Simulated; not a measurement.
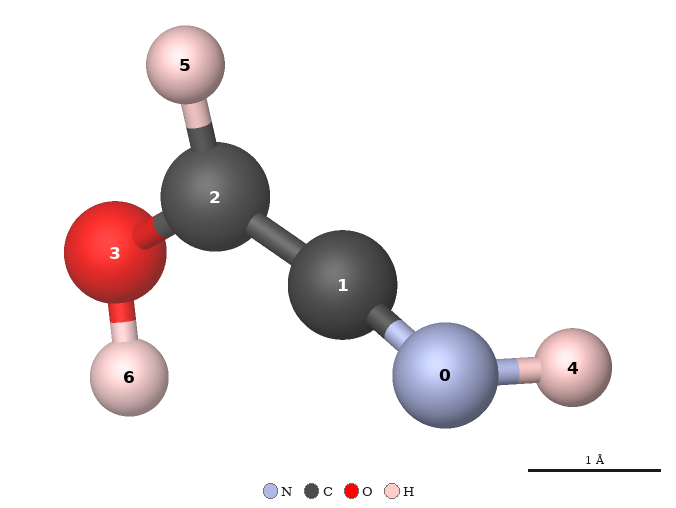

Starting geometry of the run. Atoms are numbered from 0, in the order of the input.

The calculation was set up as follows.

```yaml
crystal:
  periodic: [false, false, false]
  atoms:
    - {symbol: N, position_ang: [1.029646, -0.630046, 1.355331]}
    - {symbol: C, position_ang: [0.363193, -0.031105, 0.515381]}
    - {symbol: C, position_ang: [-0.498507, 0.561396, -0.273420]}
    - {symbol: O, position_ang: [-1.110288, 0.000868, -1.366207]}
    - {symbol: H, position_ang: [2.035899, -0.616725, 1.174752]}
    - {symbol: H, position_ang: [-0.747806, 1.602132, -0.118892]}
    - {symbol: H, position_ang: [-1.010838, -0.954621, -1.332645]}
basis:
  gaussian: {orbitals: "6-31G*"}
hamiltonian: {xc: {name: PBE}, dispersion: d3bjatm}
md: {timestep: 0.5 fs, n_steps: 20, ensemble: nvt_nose_hoover, temperature: 1500, initial_velocities: maxwell_boltzmann, seed: 416}
```

It was started with:

```sh
dft run in.yaml --threads 2 --pin off --events-out ev --progress --plain --max-ram 4352MiB
```

What the program printed (its end):

```
mean field -5650.70095186 eV, -207.6594297980 hartree, gradient 3.2e-5 eV, S^2 0.000000; 1 other end points of the search recorded, 0 dependent functions left out
the calculation of the forces begins
reference -5650.70097025 eV, -207.6594304739 hartree; 15, 15 occupied and 51, 51 virtual orbitals, 773 factors
md step    20: t =    10.00 fs  T =  1115.8 K  F+E_penalty+E_count = -5650.80394791 eV  E_kin = 0.721114 eV  conserved = -5650.08471326 eV  (27 SCF iters)
Total energy: -5650.80396630 eV, -207.6632155089 hartree
Atom 0 at     1.024302    -0.649819     1.356342 Å, force     1.477158    -0.535086     0.273883 eV/Å
Atom 1 at     0.356794    -0.044864     0.511216 Å, force    -2.121060     2.374494    -1.310857 eV/Å
Atom 2 at    -0.525957     0.607148    -0.287292 Å, force     2.009423    -1.839936     1.806116 eV/Å
Atom 3 at    -1.097118    -0.010513    -1.332617 Å, force    -0.660433    -1.485464    -1.561358 eV/Å
Atom 4 at     2.020086    -0.602941     1.006780 Å, force    -0.148216    -0.378672     0.627636 eV/Å
Atom 5 at    -0.755684     1.624036    -0.319231 Å, force    -0.095647     1.964931     0.650804 eV/Å
Atom 6 at    -0.718595    -0.916125    -1.296602 Å, force    -0.461225    -0.100267    -0.486224 eV/Å
Dipole moment:     0.272140    -0.023640    -0.223140 e Å
```

Self-consistency was reached.

The run behind this (7 atoms in its input) took 26 s on 2 threads of Arm Neoverse N1. The host was shared, and the program was a development build.
